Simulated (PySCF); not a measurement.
## Spin–spin coupling calculation, with input and output: C2H4O2

The run: spin–spin coupling calculation of C2H4O2 (methyl formate), SMILES COC=O. Method and program: PW91/6-311+G(2d,p) indirect spin-spin coupling, non-relativistic, gas phase (PySCF 2.14.0).

The geometry comes from this level: GFN2-xTB. Figures and captions count atoms from 1; the log counts them from 0 in places.

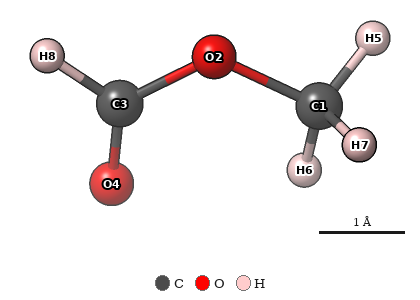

*The structure as given in the input (ball-and-stick view, seen at a tilt; atoms are numbered from 1 in the order of the input).*

## Summary

| quantity | value |
| --- | --- |
| outcome | converged |
| total energy | −229.062088 hartree |
| HOMO | −6.82 eV |
| LUMO | −1.20 eV |
| dipole moment | 2.05 D |
| hardware | 1 CPU thread, shared host |
| wall time | 9 s |
| peak memory | 0.44 GiB |

## Remarks

Settings chosen away from the usual ones: PW91/6-311+G(2d,p).

## The input
```
{"job": {"kind": "j", "xc": "PW91", "basis": "6-311+G(2d,p)"}, "charge": 0, "multiplicity": 1}
C     -1.034183    -0.089049    -0.054875
O      0.215503    -0.664999     0.321338
C      1.308621     0.041081     0.096576
O      1.378829     1.126109    -0.398694
H     -1.570352    -0.820932    -0.657331
H     -0.865133     0.825871    -0.625219
H     -1.601007     0.134710     0.849296
H      2.176780    -0.543377     0.444344
```

The first line tells a small driver script what to run in PySCF; the rest is the geometry in Å.

Run as:
```bash
OMP_NUM_THREADS=1 python <driver script> task.json out
```

## Log
```
coarse grid: 6824 points
cycle   1  E = -228.8907861880  dE =  5.912e-01  |g| = 9.456e-01  |ddm| = 2.137e+00
cycle   2  E = -227.9300131110  dE =  9.608e-01  |g| = 2.332e+00  |ddm| = 2.429e+00
cycle   3  E = -228.9930658775  dE = -1.063e+00  |g| = 5.444e-01  |ddm| = 2.118e+00
cycle   4  E = -229.0453420473  dE = -5.228e-02  |g| = 1.975e-01  |ddm| = 3.998e-01
cycle   5  E = -229.0517610437  dE = -6.419e-03  |g| = 4.253e-02  |ddm| = 1.048e-01
cycle   6  E = -229.0521369179  dE = -3.759e-04  |g| = 1.346e-02  |ddm| = 3.209e-02
cycle   7  E = -229.0521761108  dE = -3.919e-05  |g| = 2.565e-03  |ddm| = 9.365e-03
cycle   8  E = -229.0521774059  dE = -1.295e-06  |g| = 1.092e-03  |ddm| = 2.671e-03
final grid: 66320 points
cycle   9  E = -229.0620605303  dE = -3.616e-05  |g| = 1.295e-02  |ddm| = 3.577e-02
cycle  10  E = -229.0619713025  dE =  8.923e-05  |g| = 2.576e-02  |ddm| = 1.801e-02
cycle  11  E = -229.0620860814  dE = -1.148e-04  |g| = 3.370e-03  |ddm| = 1.339e-02
cycle  12  E = -229.0620879047  dE = -1.823e-06  |g| = 1.426e-03  |ddm| = 2.429e-03
cycle  13  E = -229.0620881971  dE = -2.925e-07  |g| = 5.662e-04  |ddm| = 9.802e-04
cycle  14  E = -229.0620882679  dE = -7.075e-08  |g| = 6.461e-05  |ddm| = 3.728e-04
cycle  15  E = -229.0620882688  dE = -9.122e-10  |g| = 1.836e-05  |ddm| = 5.894e-05
```

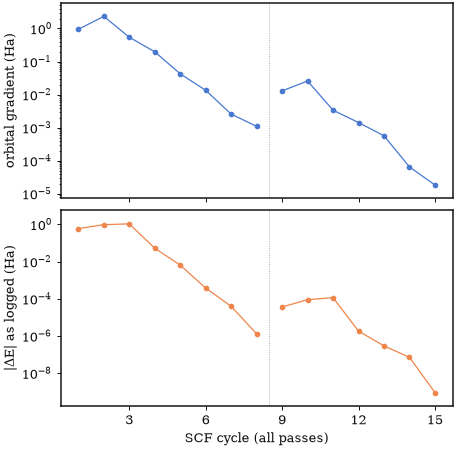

*Convergence of the self-consistent field: orbital gradient and size of the energy change against the SCF cycle. The dotted line marks the change from a coarse to the final integration grid.*

The first 8 cycles use a coarse grid, the final grid takes over at cycle 9, and the field converges after 15 cycles in all.

```
converged SCF energy = -229.0620882688

Indirect spin-spin couplings (Hz)
  i      j    bonds     total        FC       PSO       DSO        SD
  0 C    1 O    1     23.793    26.749    -1.077    -0.112    -1.767
  0 C    2 C    2     -2.644    -2.321    -0.261    -0.062     0.000
  0 C    3 O    3     -2.065    -2.628     0.515     0.014     0.034
  0 C    4 H    1    127.315   126.361     0.302     0.722    -0.070
  0 C    5 H    1    122.174   121.236     0.146     0.798    -0.005
  0 C    6 H    1    126.683   125.725     0.301     0.730    -0.073
  0 C    7 H    3      4.587     4.681     0.528    -0.692     0.071
  1 O    2 C    1     44.880    37.899     7.098    -0.147     0.031
  1 O    3 O    2     -8.773    -2.007    -7.734    -0.040     1.008
  1 O    4 H    2     -9.045    -8.660    -0.602     0.091     0.126
  1 O    5 H    2     -1.925    -1.272    -0.847     0.137     0.057
  1 O    6 H    2     -6.293    -5.910    -0.623     0.102     0.137
  1 O    7 H    2    -44.782   -45.624     0.720     0.118     0.003
  2 C    3 O    1     33.393    23.465    11.838    -0.084    -1.826
  2 C    4 H    3      3.939     4.072     0.367    -0.509     0.010
  2 C    5 H    3      5.583     6.134    -0.527     0.046    -0.069
  2 C    6 H    3      1.808     1.940     0.268    -0.420     0.020
  2 C    7 H    1    193.732   192.899    -0.681     1.271     0.243
  3 O    4 H    4      0.184    -0.113     0.033     0.213     0.050
  3 O    5 H    4      0.446     0.059     0.494    -0.206     0.100
  3 O    6 H    4      0.314     0.029     0.068     0.166     0.052
  3 O    7 H    2     -8.018    -9.306     1.114     0.428    -0.253
  4 H    5 H    2    -10.193   -10.270     2.263    -2.585     0.399
  4 H    6 H    2    -10.598   -10.666     2.409    -2.743     0.402
  4 H    7 H    4     -1.226    -0.971     1.820    -2.069    -0.006
  5 H    6 H    2    -10.567   -10.671     2.202    -2.509     0.411
  5 H    7 H    4     -1.483    -1.029     1.940    -2.386    -0.008
  6 H    7 H    4     -1.438    -1.166     1.782    -2.043    -0.010
```

Hardware used: one thread of Arm Neoverse V2. The machine was shared with other jobs.
